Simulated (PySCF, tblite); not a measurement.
# GeH₇OSi₂ radical: geometry, infrared bands and EPR parameters

Aim: predict the infrared bands and EPR parameters of GeH₇OSi₂ radical (`[SiH2][GeH2][O][SiH3]`).

Programs: tblite 0.8.0 and PySCF 2.14.0, with density-fitted response routines of our own. Each step states its level of theory. These are calculated values for one molecule in the gas phase, unless marked as measured. Atoms are numbered from 0 throughout.

### Step 1. The molecule as given

11 atoms, charge 0, multiplicity 2; geometry from: force field or distance geometry start.

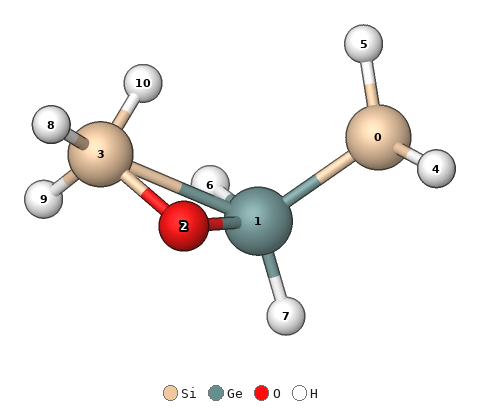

The starting geometry (silicon light orange, germanium teal, oxygen red, hydrogen white), atoms numbered.

### Step 2. Optimising the geometry with GFN2-xTB

The job: settings as JSON, then the geometry in Å.

```
{"job": {"kind": "relax", "xc": "GFN2-xTB", "basis": "xTB"}, "charge": 0, "multiplicity": 2}
Si     2.277500     0.834700    -0.173500
Ge     0.672400    -0.778600    -0.309600
O     -0.488900    -0.767900     1.066900
Si    -1.908100     0.009600     0.414900
H      3.196000     0.710900     0.938300
H      1.830000     2.179800    -0.495800
H     -0.100500    -0.591700    -1.644600
H      1.332100    -2.190500    -0.376800
H     -2.764600     0.552900     1.465300
H     -2.629500    -0.984500    -0.404500
H     -1.410800     1.027700    -0.506500
```

The run is started by

```sh
$ OMP_NUM_THREADS=1 python probes_run.py task.json out
```

The driver reads the jobs from task.json and runs them one after another.

Standard output:

```text
step      E/eV     max force
  0    -354.37643    2.608
  1    -354.51539    1.771
  2    -354.58766    2.181
  3    -354.63507    0.524
  4    -354.66538    0.481
  5    -354.76094    0.803
  6    -354.79979    0.831
  7    -354.86048    0.590
  8    -354.88681    0.502
  9    -354.91047    0.441
 10    -354.93567    0.464
 11    -354.96659    0.502
 12    -354.99516    0.480
 13    -355.01603    0.442
 14    -355.02905    0.461
 15    -355.04143    0.396
 16    -355.05804    0.274
 17    -355.07311    0.229
 18    -355.08095    0.241
 19    -355.08695    0.218
 20    -355.09511    0.220
 21    -355.10306    0.224
 22    -355.11031    0.190
 23    -355.11462    0.225
 24    -355.11723    0.118
 25    -355.11954    0.119
 26    -355.12228    0.148
 27    -355.12484    0.139
 28    -355.12720    0.140
 29    -355.12863    0.114
 30    -355.12941    0.074
 31    -355.12993    0.058
 32    -355.13036    0.073
 33    -355.13078    0.078
 34    -355.13116    0.061
 35    -355.13148    0.046
 36    -355.13178    0.046
 37    -355.13209    0.061
 38    -355.13240    0.064
 39    -355.13265    0.051
 40    -355.13286    0.043
 41    -355.13305    0.050
 42    -355.13328    0.070
 43    -355.13359    0.080
 44    -355.13397    0.075
 45    -355.13434    0.055
 46    -355.13456    0.033
 47    -355.13468    0.037
 48    -355.13478    0.034
 49    -355.13494    0.041
 50    -355.13518    0.051
 51    -355.13545    0.049
 52    -355.13562    0.026
 53    -355.13568    0.019
 54    -355.13572    0.019
 55    -355.13580    0.033
 56    -355.13596    0.055
 57    -355.13625    0.070
 58    -355.13661    0.061
 59    -355.13685    0.032
 60    -355.13698    0.029
 61    -355.13710    0.039
 62    -355.13730    0.064
 63    -355.13771    0.088
 64    -355.13833    0.096
 65    -355.13895    0.081
 66    -355.13936    0.042
 67    -355.13961    0.042
 68    -355.13987    0.060
 69    -355.14035    0.088
 70    -355.14121    0.117
 71    -355.14246    0.087
 72    -355.14307    0.074
 73    -355.14331    0.047
 74    -355.14345    0.035
 75    -355.14362    0.037
 76    -355.14389    0.045
 77    -355.14442    0.069
 78    -355.14523    0.085
 79    -355.14618    0.081
 80    -355.14696    0.043
 81    -355.14628    0.210
 82    -355.14762    0.048
 83    -355.14787    0.046
 84    -355.14606    0.334
 85    -355.14854    0.056
 86    -355.14889    0.054
 87    -355.14919    0.182
 88    -355.14988    0.059
 89    -355.15023    0.050
 90    -355.15073    0.060
 91    -355.15087    0.024
 92    -355.15091    0.024
 93    -355.15100    0.025
 94    -355.15107    0.023
 95    -355.15123    0.023
 96    -355.15135    0.024
 97    -355.15148    0.022
 98    -355.15156    0.019
 99    -355.15161    0.018
100    -355.15167    0.018
101    -355.15177    0.022
102    -355.15195    0.026
103    -355.15222    0.036
104    -355.15254    0.045
105    -355.15283    0.061
106    -355.15319    0.051
107    -355.15349    0.030
108    -355.15371    0.019
109    -355.15375    0.015
110    -355.15378    0.010
```

Along the way: (not every step is listed)

```
step  energy from step 0 (eV)  largest force (eV/Å)
   0                   0.0000                2.6080
   1                  -0.1390                1.7714
   2                  -0.2112                2.1814
   3                  -0.2586                0.5236
   4                  -0.2889                0.4806
   5                  -0.3845                0.8031
   6                  -0.4234                0.8312
   7                  -0.4840                0.5900
   8                  -0.5104                0.5024
  17                  -0.6967                0.2290
  26                  -0.7458                0.1482
  35                  -0.7550                0.0456
  44                  -0.7575                0.0748
  53                  -0.7592                0.0192
  62                  -0.7609                0.0636
  71                  -0.7660                0.0875
  80                  -0.7705                0.0426
  89                  -0.7738                0.0501
  98                  -0.7751                0.0191
 105                  -0.7764                0.0609
 106                  -0.7768                0.0507
 107                  -0.7771                0.0304
 108                  -0.7773                0.0192
 109                  -0.7773                0.0147
 110                  -0.7773                0.0099
```

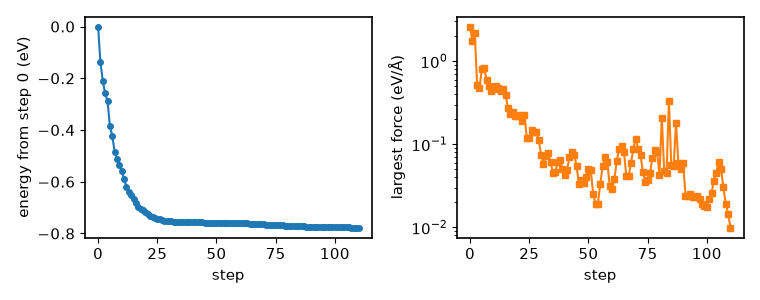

Energy and force, step by step.

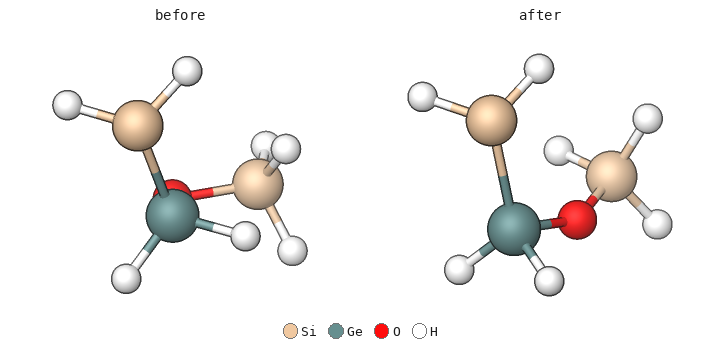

The geometry before (left) and after (right).

Close pairs (by a distance rule), those that changed most:

```
   bond  before (Å)  after (Å)  change (Å)
Ge1–Si3       2.794      3.265      +0.471
 O2–Si3       1.745      1.612      -0.132
Si0–Ge1       2.280      2.340      +0.061
 Ge1–O2       1.801      1.766      -0.035
 Ge1–H7       1.560      1.529      -0.031
 Ge1–H6       1.554      1.524      -0.030
 Si0–H4       1.447      1.471      +0.024
 Si3–H9       1.477      1.459      -0.018
```

The end geometry stands in the next job.

### Step 3. Vibrational analysis with GFN2-xTB

The job: settings as JSON, then the geometry in Å.

```
{"job": {"kind": "ir", "xc": "GFN2-xTB", "basis": "xTB"}, "charge": 0, "multiplicity": 2}
Si     2.165924     0.957616    -0.193640
Ge     0.960659    -1.007382    -0.598597
O     -0.752128    -0.622372    -0.406395
Si    -1.927844     0.200047     0.328961
H      2.966405     0.871654     1.037903
H      1.294451     2.131522    -0.046464
H      0.934326    -1.573038    -2.013790
H      1.117673    -2.234299     0.300294
H     -1.734257     0.163827     1.782314
H     -3.153999    -0.475146    -0.082496
H     -1.865787     1.590241    -0.134054
```

Standard output:

```text
mode    cm-1     km/mol
  1     -39.2      0.30
  2      -2.8      1.00
  3      54.7      1.47
  4      67.9      1.34
  5     129.9      7.33
  6     294.4     45.67
  7     346.0     32.17
  8     379.7     25.61
  9     447.4     13.39
 10     479.1     57.37
 11     598.3     36.49
 12     620.8     47.79
 13     623.6     60.95
 14     665.9    424.13
 15     763.3    210.00
 16     770.9    289.69
 17     796.9    297.71
 18     834.3    382.37
 19     839.9    328.21
 20     975.1    413.86
 21    1734.4    415.24
 22    1826.8    584.16
 23    2179.1    210.63
 24    2193.8    120.43
 25    2205.0    677.79
 26    2223.2    254.43
 27    2281.5    292.85
```

Which atoms move in the most intense modes:

```
cm⁻¹  km/mol                       atoms
 666   424.1            H6 67 %, H7 14 %
 797   297.7           H8 45 %, H10 40 %
 834   382.4  H10 34 %, H8 32 %, H9 22 %
 840   328.2            H6 48 %, H7 41 %
 975   413.9           O2 72 %, Si3 23 %
1734   415.2            H7 81 %, H6 18 %
1827   584.2            H6 81 %, H7 17 %
2205   677.8  H8 44 %, H5 26 %, H10 21 %
```

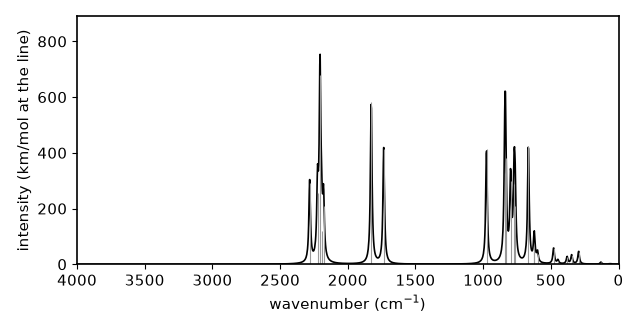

The infrared spectrum from these modes, unscaled. Lines are broadened to a width of 14 cm⁻¹ (Lorentzian).

### Step 4. g tensor and hyperfine couplings: B3LYP/def2-TZVP-core+pcH-1

Same as in step 3 but for these lines:

```diff
@@ -1,2 +1,2 @@
-{"job": {"kind": "ir", "xc": "GFN2-xTB", "basis": "xTB"}, "charge": 0, "multiplicity": 2}
+{"job": {"kind": "epr", "basis": "pcH-1"}, "charge": 0, "multiplicity": 2}
 Si     2.165924     0.957616    -0.193640
```

Method: UKS B3LYP, def2-TZVP-core on Ge, pcH-1 on H O Si, non-relativistic, mean-field spin-orbit, GIAO.

Standard output:

```text
UKS, coarse grid
  cycle   1  E = -2735.31049183  |g| = 1.46e+00
  cycle   2  E = -2734.12896491  |g| = 1.86e+00
  cycle   3  E = -2735.23791607  |g| = 8.37e-01
  cycle   4  E = -2735.50348790  |g| = 1.99e-01
  cycle   5  E = -2735.50912595  |g| = 8.85e-02
  cycle   6  E = -2735.51100546  |g| = 8.64e-03
  cycle   7  E = -2735.51103210  |g| = 2.86e-03
  cycle   8  E = -2735.51103637  |g| = 9.40e-04
UKS, final grid
  cycle   1  E = -2735.51099649  |g| = 1.40e-03
  cycle   2  E = -2735.51099470  |g| = 2.69e-03
  cycle   3  E = -2735.51099729  |g| = 1.69e-04
  cycle   4  E = -2735.51099731  |g| = 3.52e-05
  cycle   5  E = -2735.51099731  |g| = 1.04e-05
E = -2735.51099731 Eh   <S^2> = 0.7525 (exact 0.7500)
g shifts (ppm)      1          2          3
  rmc          -137       -137       -137
  gc             57         33         58
  oz_so          21       1621       2633
  total         -59       1518       2555
hyperfine (MHz)  atom isotope    a_iso     a_fc   dipolar eigenvalues
    0  29Si    -416.71    -417.80   -174.59     87.09     87.50
    1  73Ge     -21.19     -21.29     -3.85      1.67      2.18
    2   17O      -9.59      -9.50    -10.52      5.05      5.48
    3  29Si      -0.04      -0.04     -0.33     -0.01      0.34
    4    1H      11.25      11.23    -10.03      1.87      8.16
    5    1H      13.99      13.97     -9.96      1.86      8.10
    6    1H      -4.45      -4.44     -1.93     -1.38      3.31
    7    1H      46.98      46.98     -1.23     -1.13      2.36
    8    1H      -0.02      -0.02     -0.94     -0.70      1.64
    9    1H       0.53       0.53     -0.61     -0.43      1.04
   10    1H      -0.54      -0.54     -1.06     -0.80      1.86
```

It took 100 s on 1 thread of Arm Neoverse V2, shared host; peak memory 1 GiB.

Principal g values 2.00226, 2.00384, 2.00487; g(iso) = 2.00366, against 2.00232 for a free electron.

Hyperfine couplings; where a row names several nuclei, a(iso) is their mean (it holds for fast rotation or exchange) and the dipolar term the largest among them:

```
     nuclei  isotope  a(iso) (MHz)  a(iso) (G, at g = 2.0023)  largest dipolar term (MHz)
        Si0     29Si        -416.7                     -148.7                      -174.6
     H6, H7       1H          21.3                        7.6                         3.3
        Ge1     73Ge         -21.2                       -7.6                        -3.9
     H4, H5       1H          12.6                        4.5                       -10.0
         O2      17O          -9.6                       -3.4                       -10.5
        Si3     29Si           0.0                        0.0                         0.3
H8, H9, H10       1H           0.0                        0.0                         1.9
```

Mulliken spin populations:

```
atom  value (e)
 Si0       0.98
 Ge1       0.00
  O2       0.03
 Si3       0.00
  H4      -0.01
  H5      -0.01
  H6       0.00
  H7       0.03
  H8       0.00
  H9       0.00
 H10       0.00
```

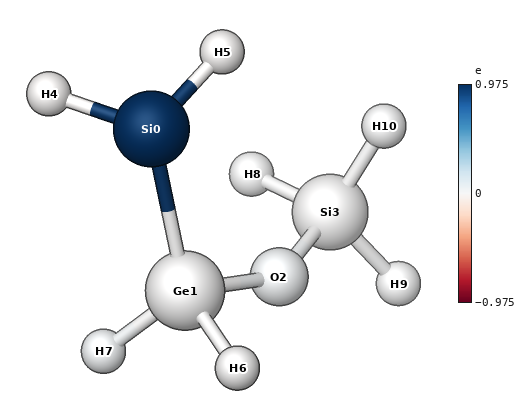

Mulliken spin populations, as colours on the atoms.

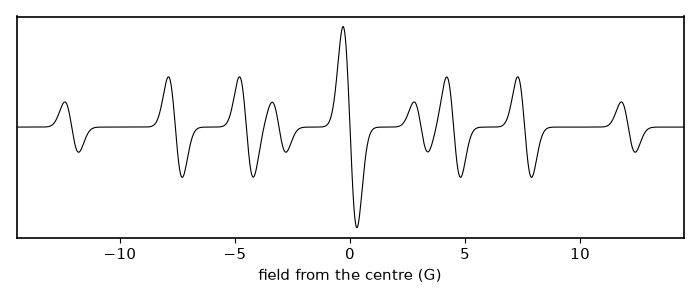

First-order isotropic spectrum (first derivative, main isotopes with spin only, couplings over 0.8 MHz, Gaussian width 0.3 G; couplings of the frozen geometry, rotation of groups not averaged beyond the rows shown).

The fields below are evaluated on a grid from the run's orbitals.

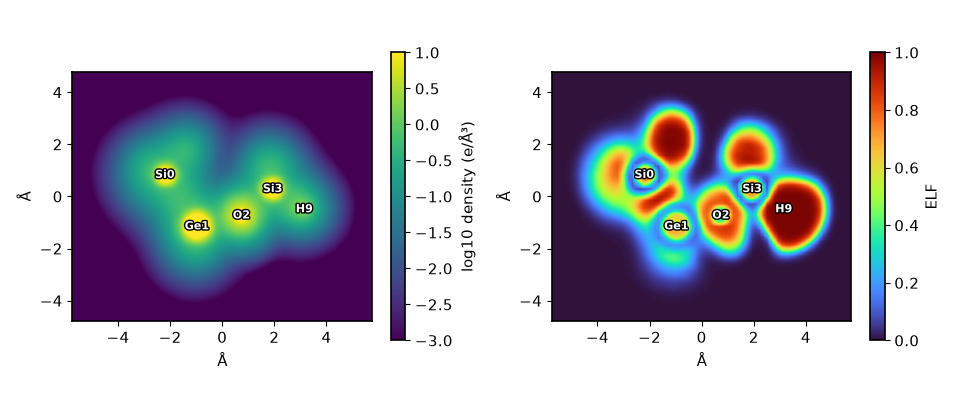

Density (left) and ELF (right) in a plane through or near 5 of the atoms.

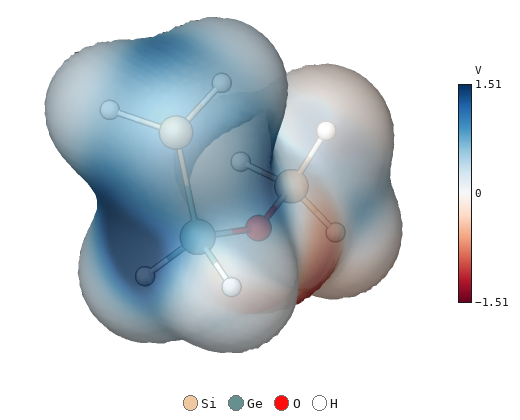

Electrostatic potential on the surface of density 0.002 e/bohr³; red is low, blue high. It runs from -0.97 V near O2 to 1.51 V near Ge1.

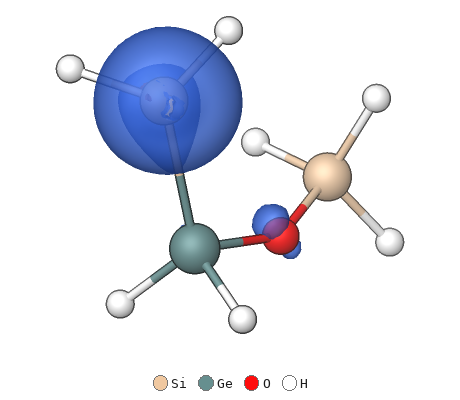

Spin density at ±0.05 e/Å³ (alpha excess blue, beta excess red).

### Step 5. Summary of results

| quantity | value |
| --- | --- |
| strongest single infrared mode (GFN2-xTB) | 2205 cm⁻¹, 678 km/mol |
| zero-point energy (GFN2-xTB) | 34.8 kcal/mol |
| g(iso) (B3LYP) | 2.00366 |
| ⟨S²⟩ | 0.753 (exact 0.75) |
| largest a(iso) (averaged by class) | 29Si on Si0, -416.7 MHz |
| potential on the surface of density 0.002 e/bohr³, 1st and 99th percentile | -0.97 V and 1.51 V |

**Reading.** The optimisation took 110 steps and gained 0.777 eV; among the close pairs (by a distance rule), Ge1–Si3 changed most, from 2.794 to 3.265 Å. The frame itself reshapes: Ge1···Si3 goes from 2.79 to 3.27 Å. The lowest mode is imaginary (39i cm⁻¹), so the xTB geometry is not a minimum: the zero-point energy counts the real modes alone, and all values at this geometry belong to a saddle point. The strongest single mode, at 2205 cm⁻¹, is spread over several atoms, H8, H5, H10 among them. Unscaled tight-binding wavenumbers are off by several per cent, some by more. Its intensities can rank the bands wrongly. Si0 carries the largest spin population, 0.98 e. The isotropic g lies 1.3 ppt above the free-electron value. The hyperfine terms hold no scalar relativity, which the heavier nuclei need. These values are for one conformer; the search (at its own cheap level) found 2 more, at 0.11, 0.63 kcal/mol, and measured spectra average over such forms.
